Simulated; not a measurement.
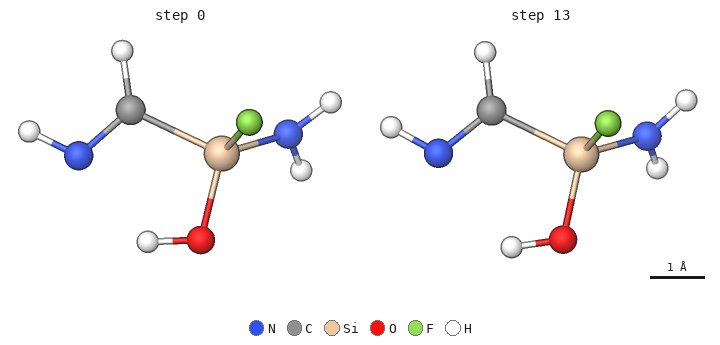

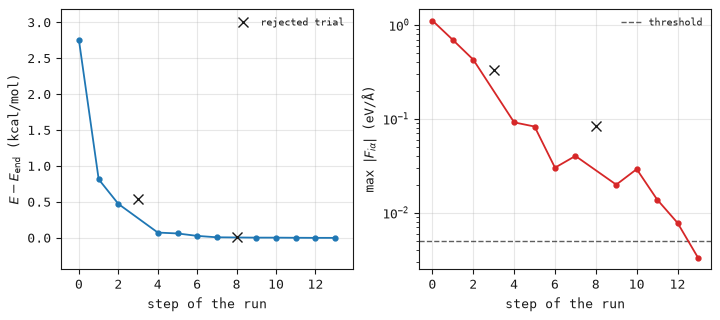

First and last geometry of a relaxation of CH5FN2OSi, with the history of the run. A ball-and-stick model, seen face on.

The start comes from PBE-D4/def2-SVP.

These are results of RKS PBE0-D4/def2-TZVP, not measurements.

The input:
```yaml
crystal:
  periodic: [false, false, false]
  atoms:
    - {symbol: N, position_ang: [-0.025408, -1.193242, -1.727468]}
    - {symbol: C, position_ang: [0.743395, -0.751158, -0.791404]}
    - {symbol: Si, position_ang: [-0.049567, 0.642371, 0.233472]}
    - {symbol: N, position_ang: [-0.095936, 0.425818, 1.933574]}
    - {symbol: O, position_ang: [-1.570199, 0.719288, -0.421671]}
    - {symbol: F, position_ang: [0.885542, 1.964963, -0.033535]}
    - {symbol: H, position_ang: [0.422502, -1.939303, -2.292076]}
    - {symbol: H, position_ang: [1.773101, -1.150389, -0.614548]}
    - {symbol: H, position_ang: [-0.962806, 0.131286, 2.386208]}
    - {symbol: H, position_ang: [0.497259, 0.981546, 2.552003]}
    - {symbol: H, position_ang: [-1.552583, 0.111820, -1.203854]}
basis:
  gaussian: {orbitals: def2-TZVP}
hamiltonian: {xc: pbe0, dispersion: d4}
relax: {f_tol: 0.005, max_steps: 150}
```

Command:
```bash
dft run in.yaml --threads 4 --pin off --events-out ev --progress --plain --max-ram 10444MiB
```

### Did the run converge, and what did it change?

It converged. The energy falls by 2.75 kcal/mol in 11 accepted moves (13 points after the start). The largest force component goes from 1.1 to 0.0033 eV/Å. The line search rejected the trial steps at points 3, 8 of the run, counted from 0. H11 moves most after the best rigid fit: 0.13 Å. Largest moves by element: H 0.13 Å, N 0.06 Å, O 0.06 Å, F 0.04 Å, Si 0.03 Å, C 0.02 Å. Near-neighbour distances that change, for instance: Si3–F6 1.642 → 1.596 Å, Si3–O5 1.658 → 1.622 Å, Si3–N4 1.714 → 1.687 Å, O5–H11 0.991 → 0.968 Å. Among the angles between lasting bonds that change: Si3–O5–H11 105.5° → 110.4°, N1–C2–Si3 113.2° → 115.4°, C2–Si3–O5 101.7° → 103.9°.

Run time: the PBE0-D4/def2-TZVP relaxation behind this (11 atoms in its input) took 58 s of wall time on 4 threads of Arm Neoverse V1. The host was shared, and the program was a development build.
